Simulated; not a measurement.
# Geometry relaxation of Ga47HfO72 (charge −1) (part 1 of 3)

- system: Ga47HfO72 (defect cell, 120 atoms in the cell, total charge −1)
- method: DFT, PBEsol, PAW, plane waves

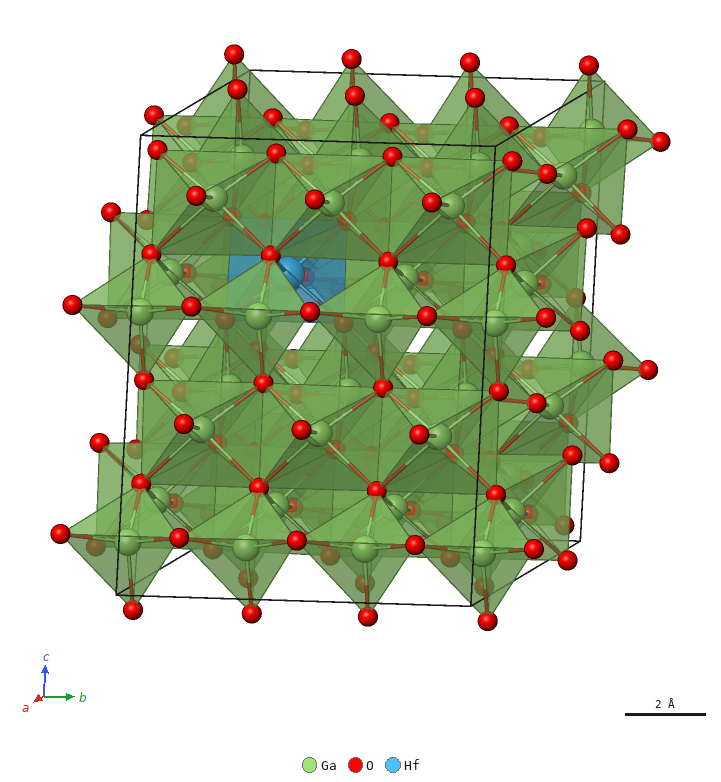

**Figure 1.** The input geometry (polyhedral view of the cell of the calculation, seen slightly off an axis; polyhedra are completed across the faces of the cell).

The input
```yaml
crystal:
  lattice:
    - [12.277475, 0.000000, 0.000875]
    - [0.000000, 9.141769, 0.000000]
    - [-2.757181, 0.000000, 11.289146]
  atoms:
    - { symbol: Ga, position: [0.409124, 0.164544, 0.100830] }
    - { symbol: Ga, position: [0.411331, 0.167186, 0.603587] }
    - { symbol: Ga, position: [0.408904, 0.500679, 0.102193] }
    - { symbol: Ga, position: [0.411049, 0.499742, 0.601842] }
    - { symbol: Ga, position: [0.408687, 0.834881, 0.101893] }
    - { symbol: Ga, position: [0.406508, 0.836644, 0.601535] }
    - { symbol: Ga, position: [0.160848, 0.168389, 0.162138] }
    - { symbol: Ga, position: [0.159896, 0.168851, 0.656859] }
    - { symbol: Ga, position: [0.158270, 0.502211, 0.157306] }
    - { symbol: Ga, position: [0.158247, 0.500347, 0.657293] }
    - { symbol: Ga, position: [0.160220, 0.836808, 0.159096] }
    - { symbol: Ga, position: [0.157706, 0.833316, 0.658488] }
    - { symbol: Ga, position: [0.090566, 0.003294, 0.397393] }
    - { symbol: Ga, position: [0.088549, 0.997606, 0.901017] }
    - { symbol: Ga, position: [0.091894, 0.328570, 0.398150] }
    - { symbol: Ga, position: [0.089581, 0.332647, 0.895347] }
    - { symbol: Ga, position: [0.092963, 0.663115, 0.398210] }
    - { symbol: Ga, position: [0.091222, 0.667712, 0.900222] }
    - { symbol: Ga, position: [0.909015, 0.997400, 0.102533] }
    - { symbol: Ga, position: [0.911264, 0.998365, 0.603330] }
    - { symbol: Ga, position: [0.912264, 0.332288, 0.099353] }
    - { symbol: Ga, position: [0.910504, 0.331651, 0.602513] }
    - { symbol: Ga, position: [0.908839, 0.666038, 0.103640] }
    - { symbol: Ga, position: [0.909941, 0.669525, 0.603714] }
    - { symbol: Ga, position: [0.659627, 0.000264, 0.158138] }
    - { symbol: Ga, position: [0.658201, 0.001373, 0.653455] }
    - { symbol: Ga, position: [0.660326, 0.334229, 0.155382] }
    - { symbol: Ga, position: [0.658036, 0.667214, 0.158350] }
    - { symbol: Ga, position: [0.656465, 0.662664, 0.658263] }
    - { symbol: Ga, position: [0.343079, 0.996826, 0.343254] }
    - { symbol: Ga, position: [0.341807, 0.999901, 0.843207] }
    - { symbol: Ga, position: [0.345203, 0.333061, 0.343874] }
    - { symbol: Ga, position: [0.339840, 0.330534, 0.846165] }
    - { symbol: Ga, position: [0.343632, 0.668097, 0.343669] }
    - { symbol: Ga, position: [0.343760, 0.665978, 0.841717] }
    - { symbol: Ga, position: [0.589247, 0.164758, 0.397959] }
    - { symbol: Ga, position: [0.592110, 0.167743, 0.897012] }
    - { symbol: Ga, position: [0.589423, 0.499757, 0.397549] }
    - { symbol: Ga, position: [0.590267, 0.498435, 0.898139] }
    - { symbol: Ga, position: [0.588508, 0.832380, 0.394935] }
    - { symbol: Ga, position: [0.587938, 0.833039, 0.895750] }
    - { symbol: Ga, position: [0.840034, 0.167479, 0.342022] }
    - { symbol: Ga, position: [0.839874, 0.168347, 0.845065] }
    - { symbol: Ga, position: [0.844784, 0.499779, 0.342110] }
    - { symbol: Ga, position: [0.843853, 0.499213, 0.842873] }
    - { symbol: Ga, position: [0.840485, 0.835376, 0.342851] }
    - { symbol: Ga, position: [0.836697, 0.835341, 0.843753] }
    - { symbol: O, position: [0.332751, 0.164857, 0.443702] }
    - { symbol: O, position: [0.334111, 0.170635, 0.946714] }
    - { symbol: O, position: [0.332996, 0.496189, 0.446790] }
    - { symbol: O, position: [0.337108, 0.500785, 0.944485] }
    - { symbol: O, position: [0.335157, 0.831322, 0.446698] }
    - { symbol: O, position: [0.335876, 0.836754, 0.945442] }
    - { symbol: O, position: [0.327377, 0.167645, 0.219942] }
    - { symbol: O, position: [0.328610, 0.164917, 0.717458] }
    - { symbol: O, position: [0.325152, 0.498428, 0.219113] }
    - { symbol: O, position: [0.328618, 0.500633, 0.716764] }
    - { symbol: O, position: [0.328359, 0.834614, 0.217943] }
    - { symbol: O, position: [0.328392, 0.830212, 0.716368] }
    - { symbol: O, position: [0.002970, 0.166047, 0.376698] }
    - { symbol: O, position: [0.006986, 0.167661, 0.873444] }
    - { symbol: O, position: [0.006459, 0.499100, 0.372532] }
    - { symbol: O, position: [0.003600, 0.500899, 0.873050] }
    - { symbol: O, position: [0.003598, 0.830314, 0.369658] }
    - { symbol: O, position: [0.005056, 0.831178, 0.874876] }
    - { symbol: O, position: [0.166948, 0.002448, 0.057964] }
    - { symbol: O, position: [0.162732, 0.999286, 0.551878] }
    - { symbol: O, position: [0.165517, 0.333318, 0.055687] }
    - { symbol: O, position: [0.164615, 0.333100, 0.556302] }
    - { symbol: O, position: [0.165179, 0.666750, 0.056082] }
    - { symbol: O, position: [0.163858, 0.667854, 0.554586] }
    - { symbol: O, position: [0.835339, 0.997389, 0.444268] }
    - { symbol: O, position: [0.833291, 0.000091, 0.944207] }
    - { symbol: O, position: [0.833905, 0.333579, 0.445437] }
    - { symbol: O, position: [0.835770, 0.335585, 0.945053] }
    - { symbol: O, position: [0.834238, 0.671032, 0.443355] }
    - { symbol: O, position: [0.837958, 0.663704, 0.946377] }
    - { symbol: O, position: [0.174454, 0.000848, 0.280931] }
    - { symbol: O, position: [0.174699, 0.003610, 0.781612] }
    - { symbol: O, position: [0.173766, 0.332518, 0.282431] }
    - { symbol: O, position: [0.173530, 0.334522, 0.779579] }
    - { symbol: O, position: [0.173921, 0.669676, 0.282801] }
    - { symbol: O, position: [0.173094, 0.667949, 0.781361] }
    - { symbol: O, position: [0.826583, 0.002426, 0.217874] }
    - { symbol: O, position: [0.829031, 0.997125, 0.717274] }
    - { symbol: O, position: [0.827119, 0.334871, 0.217465] }
    - { symbol: O, position: [0.829349, 0.333479, 0.722763] }
    - { symbol: O, position: [0.827059, 0.666603, 0.218524] }
    - { symbol: O, position: [0.825444, 0.663818, 0.716699] }
    - { symbol: O, position: [0.495589, 0.998264, 0.128126] }
    - { symbol: O, position: [0.493384, 0.999568, 0.627853] }
    - { symbol: O, position: [0.496093, 0.334796, 0.127306] }
    - { symbol: O, position: [0.495727, 0.333097, 0.627890] }
    - { symbol: O, position: [0.495762, 0.667805, 0.128273] }
    - { symbol: O, position: [0.494982, 0.669180, 0.628400] }
    - { symbol: O, position: [0.503572, 0.006438, 0.371456] }
    - { symbol: O, position: [0.507429, 0.002743, 0.870822] }
    - { symbol: O, position: [0.505590, 0.333045, 0.374800] }
    - { symbol: O, position: [0.504652, 0.330497, 0.872649] }
    - { symbol: O, position: [0.502566, 0.663152, 0.373573] }
    - { symbol: O, position: [0.504483, 0.667148, 0.874983] }
    - { symbol: O, position: [0.665253, 0.165616, 0.056215] }
    - { symbol: O, position: [0.665393, 0.166482, 0.555524] }
    - { symbol: O, position: [0.661966, 0.496029, 0.049951] }
    - { symbol: O, position: [0.664026, 0.499549, 0.556078] }
    - { symbol: O, position: [0.665868, 0.835930, 0.054526] }
    - { symbol: O, position: [0.661146, 0.833552, 0.550465] }
    - { symbol: O, position: [0.675148, 0.166402, 0.286114] }
    - { symbol: O, position: [0.672235, 0.171844, 0.779550] }
    - { symbol: O, position: [0.674470, 0.498380, 0.282414] }
    - { symbol: O, position: [0.673081, 0.496850, 0.778556] }
    - { symbol: O, position: [0.673160, 0.833278, 0.280617] }
    - { symbol: O, position: [0.674189, 0.831142, 0.782254] }
    - { symbol: O, position: [0.996976, 0.168283, 0.128089] }
    - { symbol: O, position: [0.997607, 0.167964, 0.631239] }
    - { symbol: O, position: [0.997330, 0.499833, 0.130221] }
    - { symbol: O, position: [0.994496, 0.501791, 0.627347] }
    - { symbol: O, position: [0.995801, 0.833073, 0.128338] }
    - { symbol: O, position: [0.994080, 0.831709, 0.626041] }
    - { symbol: Hf, position: [0.661697, 0.333400, 0.658424] }
  symmetry: { detect: false }
kpoints:
  mp_grid: { grid: [1, 1, 1], shift: [0.25, 0.25, 0.25] }
hamiltonian:
  xc: pbesol
total_charge: -1
scf:
  occupations: { method: fermi_dirac, width: 0.01 }
relax:
  f_tol: 0.03
  max_steps: 80
  escape_saddle: false
  adjacent_minimum: "off"
output:
  forces: true
  eigenvalues: true
  populations: true
  charged_corrections: { epsilon: 10.2 }
```

Hardware: 1 × NVIDIA H100 80GB HBM3, 4 threads of AMD EPYC, 45 GiB of memory available, shared host.

Run as:
```bash
dft run in.yaml --threads 4 --pin off --max-ram 42750MiB --runs-dir r --events-out ev --progress --plain --backend cuda --devices 0, --max-vram 37GiB
```

Log
```
Pseudopotentials: kind: paw
Functional definition: PBEsol
  exchange = pbesol_x
  correlation = pbesol_c
Crystal: 120 atoms, lattice volume = 1267.091 Å³
Basis set: ecut = 420 eV, 24771 PW (Γ), exchange–correlation on 180×128×160 points (8 copies of the dense FFT grid, shifted against one another)
Bands: 655, of which v1, the nominal top of the filled ones, is band 535 counted from 1 (534 counted from 0)
Symmetry: 1 space group operations
k-points: 1
Non-local potential: Ga, projectors of the file, l = 0: 2, l = 1: 2, l = 2: 3, l = 3: 1
Non-local potential: O, projectors of the file, l = 0: 2, l = 1: 2, l = 2: 1
Non-local potential: Hf, projectors of the file, l = 0: 3, l = 1: 2, l = 2: 2, l = 3: 3
PAW form: soft (Blöchl's): semilocal exchange-correlation on the pseudo side does not see the compensation charge
PAW frozen core: Ga, regenerated for the run's functional, and the local potential with it (the file was generated under x = pbe(κ = 0.804, μ = 0.2195149727645171), c = pbe(β = 0.06672455060314922))
PAW frozen core: O, regenerated for the run's functional, and the local potential with it (the file was generated under x = pbe(κ = 0.804, μ = 0.2195149727645171), c = pbe(β = 0.06672455060314922))
PAW frozen core: Hf, regenerated for the run's functional, and the local potential with it (the file was generated under x = pbe(κ = 0.804, μ = 0.2195149727645171), c = pbe(β = 0.06672455060314922))
PAW one-centre angular grid: Ga, 590 points (default); XC on 64 Gauss nodes
PAW one-centre angular grid: O, 110 points (default); XC on 64 Gauss nodes
PAW one-centre angular grid: Hf, 590 points (default); XC on 64 Gauss nodes
Initial density: superposition of atomic densities (neutral atoms scaled as one to the charged cell's electrons: chi_scale 0, normalization atom), corrected by the library's trained network
Initial wavefunctions: pseudopotential atomic-orbital guess
Functional: x = pbesol(κ = 0.804, μ = 0.12345679012345678), c = pbesol(β = 0.046)
SCF iter   1: F=—  HF=-231947.330121 eV  |F-HF|=—  |Δ(HF+E_count)|=         —  Δρ=1.90e-2  dr2=3.37e0  ethr=1.77e-3  ⟨swp⟩=6.0  Hψ=2450  notcnv=0  defer=3
preconditioner: auto → Resta (q_TF=auto, 2.652 Å⁻¹)  ε∞=4.8  [insulator: Δε(μ)=0.797 eV  Ē_g=17.508 eV  σ=0.010 eV  W_gap=1.00  n_scr=394 (ndim 8)  ℏωp=34.1 eV  f_vac=0.015  D(μ)=0.00/eV (n_scr^D=0)  ε∞_Penn≈4.8]
SCF iter   2: F=—  HF=-231946.318094 eV  |F-HF|=—  |Δ(HF+E_count)|=    1.01e0  Δρ=3.53e-3  dr2=1.01e-1  ethr=3.15e-4  ⟨swp⟩=2.0  Hψ=923  notcnv=0  defer=116
SCF iter   3: F=—  HF=-231946.305119 eV  |F-HF|=—  |Δ(HF+E_count)|=   1.30e-2  Δρ=1.71e-3  dr2=2.85e-2  ethr=9.48e-6  ⟨swp⟩=2.0  Hψ=732  notcnv=0  defer=116
SCF iter   4: F=—  HF=-231946.306458 eV  |F-HF|=—  |Δ(HF+E_count)|=   1.34e-3  Δρ=5.70e-4  dr2=3.79e-3  ethr=2.67e-6  ⟨swp⟩=2.0  Hψ=1002  notcnv=0  defer=116
SCF iter   5: F=—  HF=-231946.305380 eV  |F-HF|=—  |Δ(HF+E_count)|=   1.08e-3  Δρ=2.61e-4  dr2=6.12e-4  ethr=3.55e-7  ⟨swp⟩=2.0  Hψ=1194  notcnv=0  defer=116
SCF iter   6: F=—  HF=-231946.305674 eV  |F-HF|=—  |Δ(HF+E_count)|=   2.94e-4  Δρ=7.07e-5  dr2=5.11e-5  ethr=5.72e-8  ⟨swp⟩=2.0  Hψ=1074  notcnv=0  defer=116
SCF iter   7: F=-231946.305661 eV  HF=-231946.305660 eV  |F-HF|=2.14e-7  |Δ(HF+E_count)|=   1.40e-5  Δρ=2.05e-5  dr2=4.66e-6  ethr=2.10e-9  ⟨swp⟩=12.0  Hψ=3403  notcnv=0
SCF 1 converged in 7 iterations: F = -231946.305661 eV  dr2 = 4.66e-6
  greatest PAW one-centre occupation: 0.999 electrons in one spin orbital (limit 2), on the Hf atom at site 119 (counted from 0), in its partial waves of l = 0
relax step   1: F+E_penalty+E_count = -231946.30566056 eV  Δ(F+E_penalty+E_count) = +0.000e0 eV  max|allowed force component| = 1.851e0 eV/Å  Δτ_max = 0.0000 Å  (7 SCF iters, dr2 threshold 2.25e-5 eV, accepted)
Initial density: handed on by an earlier stage of this run
Initial wavefunctions: those handed on with the density
iter 1 solved again at ethr=5.25e-5 eV; its pass at ethr=3.10e-3 eV (dr2=5.62e-1 eV) is discarded
SCF iter   1: F=—  HF=-231947.912573 eV  |F-HF|=—  |Δ(HF+E_count)|=         —  Δρ=1.07e-2  dr2=5.64e-1  ethr=5.25e-5  ⟨swp⟩=2.0  Hψ=1793  notcnv=0  defer=116
preconditioner: auto → Resta (q_TF=auto, 2.652 Å⁻¹)  ε∞=4.7  [insulator: Δε(μ)=0.795 eV  Ē_g=17.612 eV  σ=0.010 eV  W_gap=1.00  n_scr=394 (ndim 8)  ℏωp=34.1 eV  f_vac=0.009  D(μ)=0.00/eV (n_scr^D=0)  ε∞_Penn≈4.7]
SCF iter   2: F=—  HF=-231947.779040 eV  |F-HF|=—  |Δ(HF+E_count)|=   1.34e-1  Δρ=5.24e-3  dr2=1.46e-1  ethr=5.25e-5  ⟨swp⟩=4.0  Hψ=1080  notcnv=0  defer=116
SCF iter   3: F=—  HF=-231947.750572 eV  |F-HF|=—  |Δ(HF+E_count)|=   2.85e-2  Δρ=5.38e-4  dr2=5.36e-3  ethr=1.37e-5  ⟨swp⟩=4.0  Hψ=1084  notcnv=0  defer=116
SCF iter   4: F=—  HF=-231947.750314 eV  |F-HF|=—  |Δ(HF+E_count)|=   2.58e-4  Δρ=3.01e-4  dr2=1.34e-3  ethr=5.01e-7  ⟨swp⟩=3.0  Hψ=1201  notcnv=0  defer=116
SCF iter   5: F=—  HF=-231947.749861 eV  |F-HF|=—  |Δ(HF+E_count)|=   4.53e-4  Δρ=1.44e-4  dr2=3.48e-4  ethr=1.25e-7  ⟨swp⟩=3.0  Hψ=1081  notcnv=0  defer=116
SCF iter   6: F=-231947.749756 eV  HF=-231947.749812 eV  |F-HF|=5.65e-5  |Δ(HF+E_count)|=   4.83e-5  Δρ=5.17e-5  dr2=5.05e-5  ethr=9.35e-9  ⟨swp⟩=10.0  Hψ=3145  notcnv=0
SCF 2 converged in 6 iterations: F = -231947.749756 eV  dr2 = 5.05e-5
  greatest PAW one-centre occupation: 0.999 electrons in one spin orbital (limit 2), on the Hf atom at site 119 (counted from 0), in its partial waves of l = 3
relax step   2: F+E_penalty+E_count = -231947.74975599 eV  Δ(F+E_penalty+E_count) = -1.444e0 eV  max|allowed force component| = 8.921e-1 eV/Å  Δτ_max = 0.1016 Å  (6 SCF iters, dr2 threshold 1.00e-4 eV, accepted)
SCF iter   1: F=—  HF=-231948.328592 eV  |F-HF|=—  |Δ(HF+E_count)|=         —  Δρ=1.03e-2  dr2=5.64e-1  ethr=4.00e-4  ⟨swp⟩=4.0  Hψ=1411  notcnv=0  defer=114
preconditioner: auto → Resta (q_TF=auto, 2.652 Å⁻¹)  ε∞=4.7  [insulator: Δε(μ)=0.798 eV  Ē_g=17.607 eV  σ=0.010 eV  W_gap=1.00  n_scr=394 (ndim 8)  ℏωp=34.1 eV  f_vac=0.008  D(μ)=0.00/eV (n_scr^D=0)  ε∞_Penn≈4.7]
SCF iter   2: F=—  HF=-231948.171183 eV  |F-HF|=—  |Δ(HF+E_count)|=   1.57e-1  Δρ=4.89e-3  dr2=1.24e-1  ethr=5.27e-5  ⟨swp⟩=3.0  Hψ=1297  notcnv=0  defer=114
relax step   3: F+E_penalty+E_count = -231948.14907076 eV  Δ(F+E_penalty+E_count) = -3.993e-1 eV  max|allowed force component| = 5.195e-1 eV/Å  Δτ_max = 0.0764 Å  (6 SCF iters, dr2 threshold 4.97e-5 eV, accepted)
preconditioner: auto → Resta (q_TF=auto, 2.652 Å⁻¹)  ε∞=4.8  [insulator: Δε(μ)=0.799 eV  Ē_g=17.591 eV  σ=0.010 eV  W_gap=1.00  n_scr=394 (ndim 8)  ℏωp=34.1 eV  f_vac=0.007  D(μ)=0.00/eV (n_scr^D=0)  ε∞_Penn≈4.8]
SCF iter   6: F=-231948.190724 eV  HF=-231948.190727 eV  |F-HF|=2.04e-6  |Δ(HF+E_count)|=   3.64e-6  Δρ=1.09e-5  dr2=2.51e-6  ethr=1.70e-9  ⟨swp⟩=9.0  Hψ=2697  notcnv=0
SCF 4 converged in 6 iterations: F = -231948.190724 eV  dr2 = 2.51e-6
relax step   4: F+E_penalty+E_count = -231948.19072448 eV  Δ(F+E_penalty+E_count) = -4.165e-2 eV  max|allowed force component| = 2.107e-1 eV/Å  Δτ_max = 0.0518 Å  (6 SCF iters, dr2 threshold 6.27e-5 eV, accepted)
```

Cost: the PBEsol relaxation behind this (120 atoms in its input) took 12 s of wall time on one NVIDIA H100 GPU, with 4 threads of AMD EPYC 7R13. The machine was shared, so the time is rough. The program was a development build.
